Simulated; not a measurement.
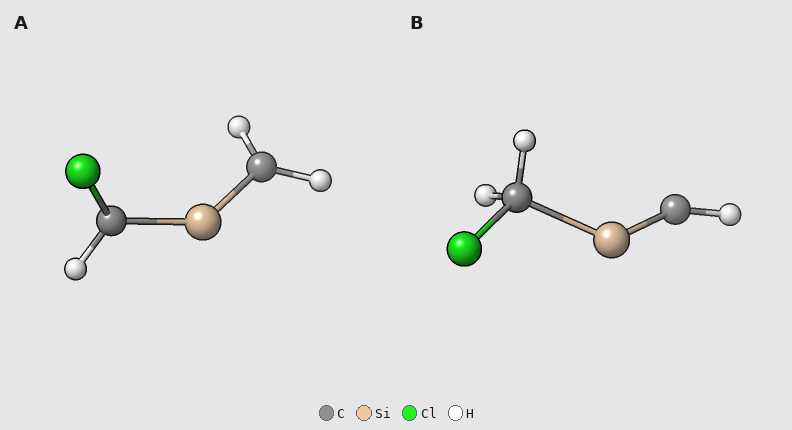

2 stationary structures of one formula. Geometries: PBE-D4/def2-SVP. Electronic energies: PBE-D4/def2-SVP, without zero-point energy. No frequency run is at hand to confirm each as a minimum. Each is one conformer, not always the lowest.

**Which is lowest in energy, and by how much?**

A is lowest (C1); B lies 0.493 eV above it (Cs).

Cost: of two timed runs behind this (inputs of 7 atoms), the shorter needed 13 s of wall time and the longer 19 s, on 2 threads of AMD EPYC 7B13. The hosts were shared with other jobs. The program was a development build.
